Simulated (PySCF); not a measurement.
## CH₇FO₂Si₂: geometry relaxation

- system: CH₇FO₂Si₂, SMILES FC(O[SiH3])O[SiH3]
- method: PBE0-D3(BJ)/def2-SVP geometry optimisation, gas phase (PySCF 2.14.0)

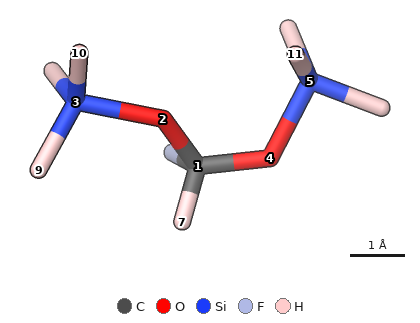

Fig. 1: The input geometry (stick view, seen at a tilt; atoms are numbered from 1 in the order of the input). Bond lengths as drawn: C–F 1.38 Å, C–H 1.09 Å, C–O 1.35 to 1.38 Å, H–Si 1.43 to 1.48 Å and O–Si 1.64 to 1.66 Å.

The input:
```
{"job": {"xc": "PBE0", "basis": "def2-SVP", "d3": "d3bj", "grid": 2, "kind": "geom", "shake": 0.01}, "charge": 0, "multiplicity": 1}
C      0.231265    -0.856177     0.557612
O     -0.615911     0.202099     0.311219
Si    -2.246379     0.141388     0.016865
O      1.529698    -0.478060     0.534502
Si     2.111551     0.692252    -0.452691
F     -0.007875    -1.800189    -0.416139
H     -0.019507    -1.335734     1.508409
H     -2.482461    -0.596298    -1.204812
H     -2.894472    -0.494640     1.180209
H     -2.460485     1.573342    -0.052968
H      1.555555     1.998923    -0.065725
H      1.831242     0.407811    -1.838544
H      3.477990     0.527912    -0.070533
```

The first line tells a small driver script what to run in PySCF; the rest is the geometry in Å.

Launched with:
```bash
OMP_NUM_THREADS=1 python <driver script> task.json out
```

The program's output:
```
step   0  E = -870.69183061  max force = 0.032553
step   1  E = -870.70358855  max force = 0.007725
step   2  E = -870.70401753  max force = 0.002535
step   3  E = -870.70423755  max force = 0.002163
step   4  E = -870.70436485  max force = 0.002618
step   5  E = -870.70446240  max force = 0.001494
step   6  E = -870.70450083  max force = 0.001015
step   7  E = -870.70452055  max force = 0.000763
step   8  E = -870.70453148  max force = 0.000502
step   9  E = -870.70453947  max force = 0.000482
step  10  E = -870.70454849  max force = 0.000727
step  11  E = -870.70455532  max force = 0.000738
step  12  E = -870.70455743  max force = 0.000419
optimisation converged
```

Trajectory as extended XYZ (Å, eV, eV/Å), 13 frames, from step=0 to step=12:
```
13
Properties=species:S:1:pos:R:3:forces:R:3 step=0 energy=-23692.73151
C     0.2313   -0.8562    0.5576   -0.5110   0.0441  -0.3048
O    -0.6159    0.2021    0.3112    1.6739  -0.2429   0.2409
Si   -2.2464    0.1414    0.0169    0.2567   0.0570   0.4753
O     1.5297   -0.4781    0.5345   -1.5215  -1.3866   0.9959
Si    2.1115    0.6923   -0.4527   -0.0999   0.9971   0.0141
F    -0.0079   -1.8002   -0.4161    0.2126  -0.0361   0.0182
H    -0.0195   -1.3357    1.5084    0.1195  -0.1650   0.4008
H    -2.4825   -0.5963   -1.2048   -0.4161  -0.3300  -0.7224
H    -2.8945   -0.4946    1.1802   -0.3421  -0.1483   0.1767
H    -2.4605    1.5733   -0.0530   -0.6745   0.6531  -0.1837
H     1.5556    1.9989   -0.0657    0.0097   0.4131  -0.0203
H     1.8312    0.4078   -1.8385   -0.1017  -0.1333  -0.9904
H     3.4780    0.5279   -0.0705    1.3942   0.2778  -0.1002
13
Properties=species:S:1:pos:R:3:forces:R:3 step=1 energy=-23693.05146
C     0.2178   -0.8993    0.5970    0.1417  -0.1249   0.0717
O    -0.5752    0.1749    0.3091   -0.3972   0.1616  -0.1556
Si   -2.2401    0.1543   -0.0111    0.1787  -0.0563   0.0721
O     1.5128   -0.5231    0.5969    0.2984   0.1423  -0.0655
Si    2.1482    0.6997   -0.4034   -0.2852  -0.1550   0.1315
F     0.0127   -1.8690   -0.3550   -0.0467   0.0583   0.0263
H    -0.0277   -1.3611    1.5732   -0.0455   0.0306  -0.0437
H    -2.5393   -0.5601   -1.2797   -0.0005  -0.0289  -0.0291
H    -2.9433   -0.5073    1.1296    0.0101   0.0000  -0.0321
H    -2.6439    1.5799   -0.1245    0.0568   0.0021   0.0405
H     1.6346    2.0402   -0.0066    0.0179  -0.0075  -0.0126
H     1.8418    0.4157   -1.8302   -0.0520   0.0266  -0.0725
H     3.6103    0.6379   -0.1882    0.1236  -0.0488   0.0691
13
Properties=species:S:1:pos:R:3:forces:R:3 step=2 energy=-23693.06313
C     0.2203   -0.8774    0.6176   -0.0065  -0.1303   0.0022
O    -0.5794    0.1906    0.3089   -0.0022   0.1269  -0.0273
Si   -2.2339    0.1386   -0.0284    0.0626  -0.0195  -0.0058
O     1.5209   -0.5153    0.6048   -0.0226   0.0759   0.0093
Si    2.1404    0.6988   -0.4053   -0.0413  -0.0606   0.0099
F    -0.0004   -1.8583   -0.3178    0.0157  -0.0429  -0.0182
H    -0.0337   -1.3218    1.5983    0.0122   0.0387   0.0135
H    -2.5061   -0.5623   -1.3129   -0.0059   0.0019   0.0023
H    -2.9378   -0.5516    1.0925   -0.0038  -0.0159  -0.0090
H    -2.6464    1.5626   -0.1166    0.0006   0.0044   0.0168
H     1.6848    2.0484    0.0265    0.0027   0.0047  -0.0013
H     1.7683    0.4485   -1.8269   -0.0193   0.0239   0.0038
H     3.6117    0.5821   -0.2336    0.0079  -0.0072   0.0039
13
Properties=species:S:1:pos:R:3:forces:R:3 step=3 energy=-23693.06912
C     0.2249   -0.8695    0.6509    0.0001  -0.0159  -0.0385
O    -0.5666    0.2001    0.3145    0.1112   0.0020   0.0206
Si   -2.2087    0.1316   -0.0570   -0.0762   0.0024  -0.0393
O     1.5253   -0.5104    0.6217   -0.0565  -0.0574   0.0783
Si    2.1129    0.6972   -0.4075    0.0856   0.0359  -0.0759
F    -0.0028   -1.8738   -0.2585   -0.0079  -0.0063   0.0235
H    -0.0311   -1.2803    1.6448    0.0067   0.0009   0.0108
H    -2.4475   -0.5301   -1.3693   -0.0010   0.0187   0.0087
H    -2.9243   -0.6078    1.0238   -0.0050  -0.0166   0.0023
H    -2.6338    1.5539   -0.0984   -0.0281   0.0005  -0.0039
H     1.7137    2.0523    0.0607    0.0043   0.0098   0.0095
H     1.6562    0.4801   -1.8114    0.0154   0.0064   0.0310
H     3.5905    0.5395   -0.3073   -0.0487   0.0196  -0.0271
13
Properties=species:S:1:pos:R:3:forces:R:3 step=4 energy=-23693.07258
C     0.2268   -0.8551    0.6811   -0.0343   0.0246   0.0020
O    -0.5629    0.2120    0.3251    0.1346  -0.0326   0.0315
Si   -2.1971    0.1235   -0.0796   -0.0848  -0.0152  -0.0210
O     1.5289   -0.5038    0.6360   -0.0802  -0.0552   0.0484
Si    2.1036    0.6948   -0.4117    0.0782   0.0630  -0.0750
F    -0.0136   -1.8801   -0.2014   -0.0048  -0.0025  -0.0025
H    -0.0268   -1.2398    1.6857    0.0125  -0.0016   0.0138
H    -2.3991   -0.4896   -1.4208    0.0057   0.0203  -0.0026
H    -2.9152   -0.6774    0.9553    0.0026  -0.0028   0.0021
H    -2.6576    1.5358   -0.0710   -0.0162  -0.0036  -0.0072
H     1.7595    2.0572    0.0801   -0.0006  -0.0006   0.0153
H     1.5832    0.5032   -1.7958    0.0190  -0.0096   0.0142
H     3.5790    0.5019   -0.3759   -0.0316   0.0158  -0.0188
13
Properties=species:S:1:pos:R:3:forces:R:3 step=5 energy=-23693.07524
C     0.2263   -0.8383    0.7186   -0.0151   0.0768   0.0021
O    -0.5609    0.2265    0.3499    0.0356  -0.0177   0.0327
Si   -2.1850    0.1158   -0.1001   -0.0374  -0.0289   0.0001
O     1.5291   -0.4944    0.6512   -0.0207  -0.0280   0.0054
Si    2.0946    0.6902   -0.4221    0.0139   0.0368  -0.0119
F    -0.0307   -1.8784   -0.1413   -0.0109  -0.0318  -0.0156
H    -0.0185   -1.2008    1.7338    0.0159  -0.0052   0.0006
H    -2.3353   -0.4201   -1.4801    0.0087   0.0124  -0.0092
H    -2.9021   -0.7664    0.8672    0.0044   0.0091   0.0002
H    -2.6938    1.5096   -0.0236   -0.0010  -0.0007  -0.0039
H     1.7946    2.0593    0.0812   -0.0032  -0.0075   0.0072
H     1.5256    0.5076   -1.7867    0.0075  -0.0154  -0.0062
H     3.5649    0.4722   -0.4409    0.0021   0.0001  -0.0017
13
Properties=species:S:1:pos:R:3:forces:R:3 step=6 energy=-23693.07628
C     0.2247   -0.8265    0.7370   -0.0042   0.0522   0.0478
O    -0.5651    0.2369    0.3717   -0.0034  -0.0205   0.0086
Si   -2.1824    0.1123   -0.1059    0.0051  -0.0213   0.0027
O     1.5277   -0.4867    0.6575    0.0075   0.0058  -0.0445
Si    2.0930    0.6862   -0.4314   -0.0139   0.0026   0.0279
F    -0.0427   -1.8728   -0.1137   -0.0112  -0.0103  -0.0269
H    -0.0091   -1.1838    1.7565    0.0035  -0.0027  -0.0020
H    -2.2989   -0.3671   -1.5096    0.0055   0.0021  -0.0065
H    -2.8955   -0.8207    0.8149    0.0013   0.0091  -0.0007
H    -2.7222    1.4913    0.0157    0.0047   0.0011   0.0003
H     1.7994    2.0595    0.0639   -0.0038  -0.0046  -0.0030
H     1.5179    0.4901   -1.7913   -0.0044  -0.0087  -0.0092
H     3.5619    0.4642   -0.4585    0.0132  -0.0048   0.0056
13
Properties=species:S:1:pos:R:3:forces:R:3 step=7 energy=-23693.07682
C     0.2243   -0.8200    0.7518    0.0139   0.0314  -0.0006
O    -0.5671    0.2431    0.3936   -0.0393   0.0072   0.0217
Si   -2.1774    0.1111   -0.1081    0.0233  -0.0052  -0.0054
O     1.5270   -0.4827    0.6602    0.0246   0.0080  -0.0271
Si    2.0883    0.6831   -0.4387   -0.0220  -0.0177   0.0326
F    -0.0524   -1.8641   -0.1007   -0.0071  -0.0262  -0.0122
H    -0.0004   -1.1804    1.7722    0.0024   0.0036  -0.0041
H    -2.2663   -0.3285   -1.5269    0.0000  -0.0047  -0.0008
H    -2.8922   -0.8528    0.7780   -0.0020   0.0044  -0.0002
H    -2.7354    1.4802    0.0416    0.0047   0.0011   0.0020
H     1.7898    2.0587    0.0461   -0.0016   0.0009  -0.0079
H     1.5126    0.4702   -1.7962   -0.0062   0.0006  -0.0051
H     3.5580    0.4650   -0.4659    0.0092  -0.0034   0.0072
13
Properties=species:S:1:pos:R:3:forces:R:3 step=8 energy=-23693.07712
C     0.2252   -0.8187    0.7568    0.0112  -0.0053  -0.0048
O    -0.5690    0.2450    0.4080   -0.0258   0.0051   0.0172
Si   -2.1747    0.1115   -0.1070    0.0189   0.0061  -0.0128
O     1.5276   -0.4821    0.6592    0.0121   0.0034  -0.0155
Si    2.0848    0.6819   -0.4425   -0.0063  -0.0155   0.0131
F    -0.0569   -1.8607   -0.0985   -0.0013  -0.0014   0.0012
H     0.0070   -1.1838    1.7768   -0.0013   0.0047  -0.0004
H    -2.2500   -0.3124   -1.5315   -0.0030  -0.0069   0.0030
H    -2.8946   -0.8622    0.7636   -0.0027  -0.0006   0.0003
H    -2.7371    1.4778    0.0526    0.0022   0.0005   0.0008
H     1.7761    2.0583    0.0330   -0.0004   0.0034  -0.0061
H     1.5141    0.4568   -1.8006   -0.0038   0.0055   0.0007
H     3.5562    0.4713   -0.4627    0.0002   0.0008   0.0032
13
Properties=species:S:1:pos:R:3:forces:R:3 step=9 energy=-23693.07733
C     0.2270   -0.8193    0.7635    0.0049  -0.0248  -0.0234
O    -0.5693    0.2452    0.4229   -0.0097   0.0058   0.0201
Si   -2.1694    0.1118   -0.1082    0.0046   0.0090  -0.0138
O     1.5290   -0.4838    0.6573   -0.0002  -0.0059   0.0051
Si    2.0786    0.6816   -0.4454    0.0068  -0.0018  -0.0075
F    -0.0619   -1.8594   -0.0932    0.0035   0.0090   0.0134
H     0.0155   -1.1873    1.7837   -0.0003   0.0061   0.0032
H    -2.2307   -0.3037   -1.5360   -0.0031  -0.0054   0.0036
H    -2.8978   -0.8667    0.7496   -0.0022  -0.0021   0.0004
H    -2.7334    1.4770    0.0548    0.0002   0.0000  -0.0019
H     1.7664    2.0580    0.0278    0.0005   0.0027  -0.0010
H     1.5039    0.4538   -1.8016    0.0005   0.0048   0.0033
H     3.5508    0.4757   -0.4681   -0.0055   0.0026  -0.0013
13
Properties=species:S:1:pos:R:3:forces:R:3 step=10 energy=-23693.07758
C     0.2303   -0.8211    0.7760   -0.0040  -0.0374  -0.0322
O    -0.5693    0.2443    0.4461    0.0076   0.0022   0.0181
Si   -2.1596    0.1116   -0.1129   -0.0115   0.0069  -0.0108
O     1.5315   -0.4880    0.6539   -0.0109  -0.0136   0.0198
Si    2.0673    0.6822   -0.4495    0.0153   0.0154  -0.0243
F    -0.0707   -1.8609   -0.0783    0.0079   0.0208   0.0224
H     0.0303   -1.1897    1.7981    0.0006   0.0060   0.0063
H    -2.1973   -0.2942   -1.5442   -0.0015  -0.0021   0.0021
H    -2.9034   -0.8725    0.7250   -0.0009  -0.0014   0.0006
H    -2.7258    1.4758    0.0512   -0.0011  -0.0001  -0.0048
H     1.7580    2.0575    0.0288    0.0012   0.0000   0.0052
H     1.4777    0.4592   -1.8004    0.0053   0.0007   0.0036
H     3.5397    0.4784   -0.4869   -0.0080   0.0026  -0.0060
13
Properties=species:S:1:pos:R:3:forces:R:3 step=11 energy=-23693.07776
C     0.2351   -0.8245    0.7962   -0.0107  -0.0380  -0.0319
O    -0.5693    0.2415    0.4795    0.0162  -0.0012   0.0124
Si   -2.1442    0.1109   -0.1221   -0.0212   0.0013  -0.0054
O     1.5348   -0.4951    0.6483   -0.0131  -0.0146   0.0246
Si    2.0494    0.6839   -0.4554    0.0144   0.0261  -0.0283
F    -0.0841   -1.8662   -0.0497    0.0096   0.0250   0.0243
H     0.0534   -1.1896    1.8227    0.0009   0.0056   0.0071
H    -2.1450   -0.2833   -1.5572    0.0008   0.0016  -0.0001
H    -2.9119   -0.8789    0.6867    0.0008   0.0008   0.0012
H    -2.7129    1.4744    0.0389   -0.0015   0.0001  -0.0064
H     1.7528    2.0562    0.0396    0.0018  -0.0031   0.0094
H     1.4305    0.4757   -1.7956    0.0085  -0.0047   0.0017
H     3.5202    0.4780   -0.5249   -0.0066   0.0010  -0.0085
13
Properties=species:S:1:pos:R:3:forces:R:3 step=12 energy=-23693.07782
C     0.2381   -0.8277    0.8105   -0.0104  -0.0215  -0.0165
O    -0.5695    0.2383    0.5005    0.0130  -0.0016   0.0035
Si   -2.1337    0.1101   -0.1302   -0.0147  -0.0028  -0.0010
O     1.5365   -0.5013    0.6435   -0.0079  -0.0068   0.0130
Si    2.0370    0.6857   -0.4590    0.0054   0.0190  -0.0148
F    -0.0938   -1.8726   -0.0257    0.0066   0.0160   0.0154
H     0.0696   -1.1866    1.8413    0.0003   0.0033   0.0047
H    -2.1092   -0.2826   -1.5655    0.0017   0.0028  -0.0011
H    -2.9197   -0.8781    0.6627    0.0013   0.0021   0.0015
H    -2.7012    1.4752    0.0213   -0.0010   0.0002  -0.0048
H     1.7560    2.0541    0.0556    0.0013  -0.0038   0.0069
H     1.3935    0.4943   -1.7900    0.0068  -0.0063  -0.0006
H     3.5050    0.4739   -0.5581   -0.0024  -0.0006  -0.0062
```

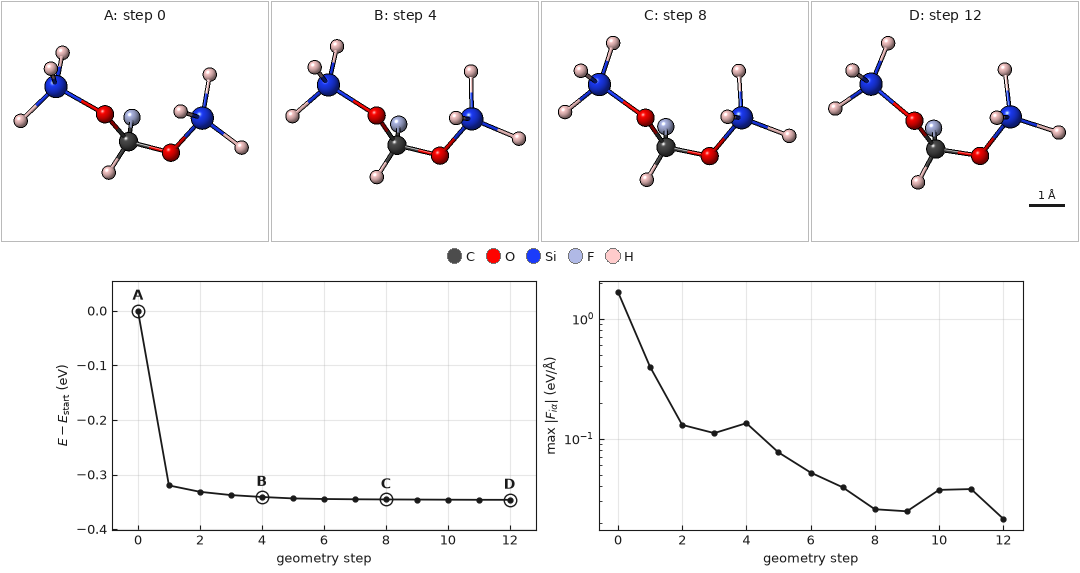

Fig. 2: Frames of the relaxation (ball-and-stick view, seen at a tilt) above the curves, on which the letters mark them (steps are counted from 0).

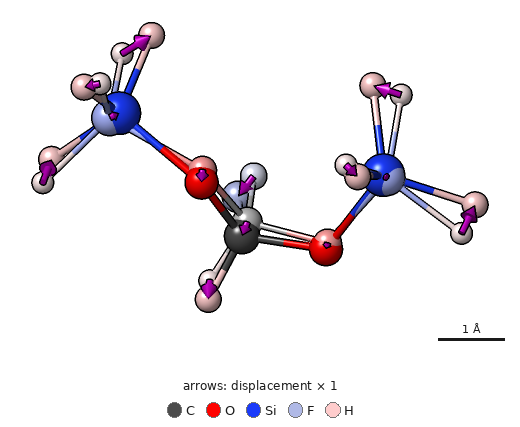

Fig. 3: Start (faint) and end (solid) with the displacements as pink arrows, at true length (ball-and-stick view, seen at a tilt). The two geometries are laid on each other by the best rigid fit. After 12 geometry steps the energy has fallen by 0.346 eV. The largest force component goes from 1.7 to 0.021 eV/Å. H8 moves most after the best rigid fit: 0.61 Å. By element the largest moves are H 0.61 Å, F 0.40 Å, C 0.24 Å, O 0.21 Å, Si 0.16 Å. Among the contacts that change: Si5–H13 1.428 → 1.487 Å, O4–Si5 1.638 → 1.696 Å, Si5–H12 1.442 → 1.491 Å, Si3–H10 1.450 → 1.486 Å. Among the angles that change: O4–Si5–H13 95.5° → 103.6°, O2–Si3–H10 96.8° → 104.2°, H8–Si3–H10 116.0° → 110.3°. (Atoms are counted from 1 in the order of the input.)

Summary:

- outcome: converged
- total energy: −870.704557 hartree
- dipole moment: 1.30 D
- point group: C1
- hardware: 1 CPU thread, shared host
- wall time: 2 min
- peak memory: 0.69 GiB

Hardware: one thread of Arm Neoverse V1. The machine was shared with other jobs.
